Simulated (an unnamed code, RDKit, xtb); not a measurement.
# C5H10F2O: which of the isomers drawn lies lowest?, part 2 of 2

Which of a sample of isomers of C5H10F2O is the most stable in the gas at 298.15 K, and what are its properties? The sample is small against all isomers, and the most stable one of this formula need not be in it.

xtb, the unnamed code and PySCF; isolated molecules.

## Step 9: The final energy

Single points at CCSD(T)/def2-SVP + MP2/def2-TZVPP - MP2/def2-SVP on the refined geometries decide the order.

c858a, CCSD(T)/def2-SVP:

File input.yaml:

```yaml
crystal:
  periodic: [false, false, false]
  atoms:
    - {symbol: C, position_ang: [1.292652, 2.889628, -1.390437]}
    - {symbol: C, position_ang: [1.450155, 1.394111, -1.483259]}
    - {symbol: C, position_ang: [0.518373, -0.548255, -0.511079]}
    - {symbol: C, position_ang: [-0.517284, -1.032748, 0.472308]}
    - {symbol: C, position_ang: [-1.927630, -0.603764, 0.112745]}
    - {symbol: F, position_ang: [1.748350, -1.017012, -0.160224]}
    - {symbol: F, position_ang: [0.284437, -1.079621, -1.746362]}
    - {symbol: O, position_ang: [0.527592, 0.799522, -0.575062]}
    - {symbol: H, position_ang: [1.499305, 3.240515, -0.368769]}
    - {symbol: H, position_ang: [1.991705, 3.388401, -2.077387]}
    - {symbol: H, position_ang: [0.269050, 3.191104, -1.657168]}
    - {symbol: H, position_ang: [2.473487, 1.082182, -1.217347]}
    - {symbol: H, position_ang: [1.241575, 1.031825, -2.503047]}
    - {symbol: H, position_ang: [-0.426284, -2.128799, 0.508094]}
    - {symbol: H, position_ang: [-0.221461, -0.647674, 1.459664]}
    - {symbol: H, position_ang: [-2.211944, -0.986779, -0.878170]}
    - {symbol: H, position_ang: [-2.006998, 0.492370, 0.088736]}
    - {symbol: H, position_ang: [-2.650501, -0.986633, 0.847001]}
basis:
  gaussian:
    orbitals: def2-SVP
correlation:
  method: ccsd_t
  frozen_orbitals: {C: 1, H: 0, F: 1, O: 1}
```

The run is started by

```console
$ dft run input.yaml --threads 4 --pin off --max-ram 7830MiB --events-out events.jsonl --progress --plain --runs-dir runs
```

Output (excerpt; [...] marks lines left out):

```text
Warning: RAYON_NUM_THREADS=4 ignored (pool sized by the plan → 4); use --threads N
Functional definition: HF
  name "HF"
[...]
1637 factors; integrals over basis functions are off by at most 1.2e-3 eV
[...]
mean field -12750.35828518 eV, -468.5670244770 hartree, gradient 1.6e-6 eV, S^2 0.000000; 0 other end points of the search recorded, 0 dependent functions left out
8 core orbitals not correlated: weight in the atoms' cores, before any rotation towards them, 1.000 or more for the frozen orbitals, at most 0.000 for the correlated occupied ones
reference -12750.35828518 eV, -468.5670244770 hartree; 25, 25 occupied and 129, 129 virtual orbitals, 1637 factors
second order -34.10785086 eV of doubles, -0.00000000 eV of singles
cycle   1  -35.06297919 eV  change   -9.6e-1 eV  update   1.2e-1
[...]
cycle   8  -36.03495396 eV  change    5.9e-5 eV  update   3.7e-5
perturbative correction -0.91616220 eV, -0.0336683398 hartree
Total energy: -12787.30940134 eV, -469.9249529495 hartree
```

Run time: 84 s. Hardware: 4 threads of Arm Neoverse V1, shared host; peak memory 2 GiB.

## Step 10: c858a at MP2/def2-TZVPP

Edit input.yaml of step 9 so:

```diff
@@ -23,5 +23,5 @@
   gaussian:
-    orbitals: def2-SVP
+    orbitals: def2-TZVPP
 correlation:
-  method: ccsd_t
+  method: mp2
   frozen_orbitals: {C: 1, H: 0, F: 1, O: 1}
```

The run is started by

```console
$ dft run input.yaml --threads 4 --pin off --max-ram 7830MiB --events-out events.jsonl --progress --plain --runs-dir runs
```

Output:

```text
Warning: RAYON_NUM_THREADS=4 ignored (pool sized by the plan → 4); use --threads N
[... 2 set-up lines as earlier in the session ...]
  exchange = exact_x
  correlation = 0
2345 factors; integrals over basis functions are off by at most 1.1e-3 eV
mean field evaluation 1: about -12759.1959 eV, gradient 5.1e1 eV
mean field evaluation 2: about -12759.5745 eV, gradient 5.2e1 eV
mean field evaluation 4: about -12765.2895 eV, gradient 5.2e0 eV
mean field evaluation 8: about -12765.3744 eV, gradient 2.9e-1 eV
mean field -12765.37470965 eV, -469.1188678977 hartree, gradient 8.3e-6 eV, S^2 0.000000; 0 other end points of the search recorded, 0 dependent functions left out
8 core orbitals not correlated: weight in the atoms' cores, before any rotation towards them, 1.000 or more for the frozen orbitals, at most 0.000 for the correlated occupied ones
reference -12765.37470965 eV, -469.1188678977 hartree; 25, 25 occupied and 355, 355 virtual orbitals, 2345 factors
second order -43.27259570 eV of doubles, -0.00000000 eV of singles
Total energy: -12808.64730535 eV, -470.7091064586 hartree
```

Run time: 13 s. Hardware: 4 threads of Arm Neoverse V1, shared host; peak memory 1.6 GiB.

## Step 11: c691a at CCSD(T)/def2-SVP

File input.yaml:

```yaml
basis:
  gaussian:
    orbitals: def2-SVP
crystal:
  periodic: [false, false, false]
  atoms:
    - {symbol: C, position_ang: [-1.151311, -0.461142, -0.996531]}
    - {symbol: C, position_ang: [-2.129247, -1.173352, -0.068027]}
    - {symbol: C, position_ang: [-2.770015, -2.358113, -0.772475]}
    - {symbol: C, position_ang: [-3.199782, -0.220396, 0.455202]}
    - {symbol: C, position_ang: [-0.646994, -1.025694, 1.825658]}
    - {symbol: F, position_ang: [0.617148, -0.963019, 1.337267]}
    - {symbol: F, position_ang: [-0.571803, -1.617672, 3.023484]}
    - {symbol: O, position_ang: [-1.432373, -1.782670, 1.040886]}
    - {symbol: H, position_ang: [-0.349453, -1.145928, -1.306383]}
    - {symbol: H, position_ang: [-0.685630, 0.410835, -0.514382]}
    - {symbol: H, position_ang: [-1.679312, -0.106990, -1.894036]}
    - {symbol: H, position_ang: [-3.351096, -2.022372, -1.643215]}
    - {symbol: H, position_ang: [-1.995208, -3.060044, -1.112068]}
    - {symbol: H, position_ang: [-3.439934, -2.892685, -0.083890]}
    - {symbol: H, position_ang: [-3.853810, -0.737859, 1.172083]}
    - {symbol: H, position_ang: [-2.767754, 0.662483, 0.949963]}
    - {symbol: H, position_ang: [-3.817475, 0.145747, -0.377782]}
    - {symbol: H, position_ang: [-1.002426, 0.012732, 1.957788]}
correlation:
  method: ccsd_t
  frozen_orbitals: {C: 1, H: 0, F: 1, O: 1}
```

The run is started by

```console
$ dft run input.yaml --threads 4 --pin off --max-ram 7830MiB --events-out events.jsonl --progress --plain --runs-dir runs
```

Output (excerpt; [...] marks lines left out):

```text
Warning: RAYON_NUM_THREADS=4 ignored (pool sized by the plan → 4); use --threads N
[... 2 set-up lines as earlier in the session ...]
[...]
1638 factors; integrals over basis functions are off by at most 1.3e-3 eV
[...]
mean field -12750.00240679 eV, -468.5539461875 hartree, gradient 2.0e-6 eV, S^2 0.000000; 0 other end points of the search recorded, 0 dependent functions left out
8 core orbitals not correlated: weight in the atoms' cores, before any rotation towards them, 1.000 or more for the frozen orbitals, at most 0.000 for the correlated occupied ones
reference -12750.00240679 eV, -468.5539461875 hartree; 25, 25 occupied and 129, 129 virtual orbitals, 1638 factors
second order -34.28427677 eV of doubles, -0.00000000 eV of singles
cycle   1  -35.18783542 eV  change   -9.0e-1 eV  update   1.2e-1
[...]
cycle   9  -36.16265986 eV  change   -3.3e-6 eV  update   1.4e-5
perturbative correction -0.93760427 eV, -0.0344563213 hartree
Total energy: -12787.10267092 eV, -469.9173557467 hartree
```

Wall time 86 s (4 threads of Arm Neoverse V1, shared host); peak memory 2 GiB.

## Step 12: Free energies and the winner

Energies in kcal/mol from c858a; G adds the thermal terms to the CCSD(T)/def2-SVP + MP2/def2-TZVPP - MP2/def2-SVP energy. The columns left of the relaxed level are at the tight-binding geometries.

```csv
label,SMILES,spin,GFN2-xTB,HF/STO-3G,r2SCAN-D4/def2-SVP,PBE0-D3(BJ)/def2-SVP,HF/def2-SVP,MP2/def2-SVP,CCSD(T)/def2-SVP + MP2/def2-TZVPP - MP2/def2-SVP,G,share at equilibrium,T1
c858a,CCOC(F)(F)CC,singlet,0.0,0.0,0.0,0.0,0.0,0.0,0.0,0.0,99.5 %,0.010
c691a,CC(C)(C)OC(F)F,singlet,4.3,7.7,5.9,5.7,8.2,4.1,3.0,3.1,0.5 %,0.010
c007d,CC(C)COC(F)F,singlet,7.8,8.5,9.9,8.5,10.5,8.1,7.2,7.9,< 0.1 %,0.010
```

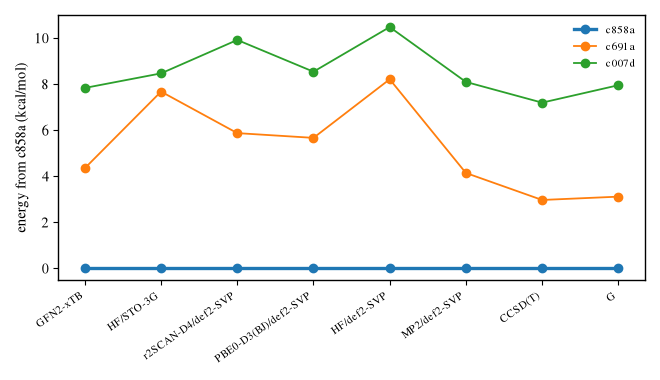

The finalists at each level, measured from c858a.

Lowest found: c858a, `CCOC(F)(F)CC`, a singlet. Some bond lengths: C1–C2 1.507 Å, C3–C4 1.508 Å, C4–C5 1.517 Å, C3–F6 1.362 Å, C3–F7 1.365 Å, C2–O8 1.425 Å, C3–O8 1.349 Å, C1–H9 1.100 Å, C1–H10 1.100 Å, C1–H11 1.100 Å, C2–H12 1.102 Å, C2–H13 1.102 Å, C4–H14 1.100 Å, C4–H15 1.100 Å, C5–H16 1.100 Å, C5–H17 1.099 Å. Some angles: C1–C2–O8 107.9°, C3–C4–C5 113.1°, C4–C3–F6 110.0°, C4–C3–F7 110.3°, C4–C3–O8 110.9°, F6–C3–F7 104.7°, F6–C3–O8 110.5°, F7–C3–O8 110.3°, C2–O8–C3 116.8°, C1–C2–H12 111.3°.

```xyz
18

C     1.2927    2.8896   -1.3904
C     1.4502    1.3941   -1.4833
C     0.5184   -0.5483   -0.5111
C    -0.5173   -1.0327    0.4723
C    -1.9276   -0.6038    0.1127
F     1.7484   -1.0170   -0.1602
F     0.2844   -1.0796   -1.7464
O     0.5276    0.7995   -0.5751
H     1.4993    3.2405   -0.3688
H     1.9917    3.3884   -2.0774
H     0.2691    3.1911   -1.6572
H     2.4735    1.0822   -1.2173
H     1.2416    1.0318   -2.5030
H    -0.4263   -2.1288    0.5081
H    -0.2215   -0.6477    1.4597
H    -2.2119   -0.9868   -0.8782
H    -2.0070    0.4924    0.0887
H    -2.6505   -0.9866    0.8470
```

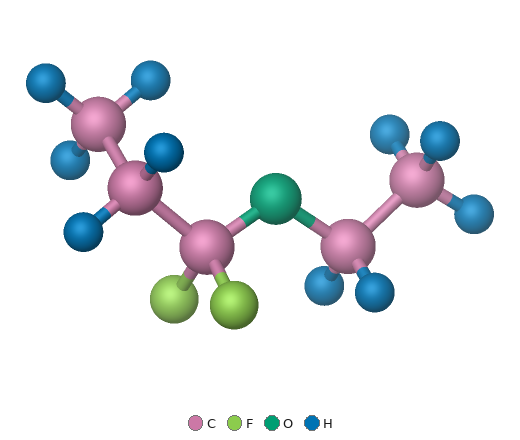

The lowest structure found, seen from a chosen angle (carbon pink, fluorine green, oxygen teal, hydrogen blue).

## Step 13: Summary of results

What follows sums up all 2 parts.

| quantity | value |
| --- | --- |
| lowest structure found | CCOC(F)(F)CC, singlet |
| next finalist | CC(C)(C)OC(F)F, singlet, 3.1 kcal/mol higher in G |
| share at equilibrium, among the finalists | 99.5 % |
| funnel | 53 starts, 53 minima at GFN2-xTB, 18 screening runs, 6 relaxed, 3 ranked |

In words: The search ends on `CCOC(F)(F)CC`. The margin of 3.1 kcal/mol over the next finalist is beyond the usual error of the last level; it says nothing of structures that weren't ranked. GFN2-xTB, HF/STO-3G, r2SCAN-D4/def2-SVP, PBE0-D3(BJ)/def2-SVP, HF/def2-SVP and MP2/def2-SVP already put its bonding pattern lowest among the structures in one piece. 37 minima inside the window were never screened. The search is not exhaustive (a finite list of starts, one conformer a finalist), so a lower isomer can't be ruled out. Only 14 drawn patterns were tried, so whole families of isomers are missing, and the result ranks this sample alone.
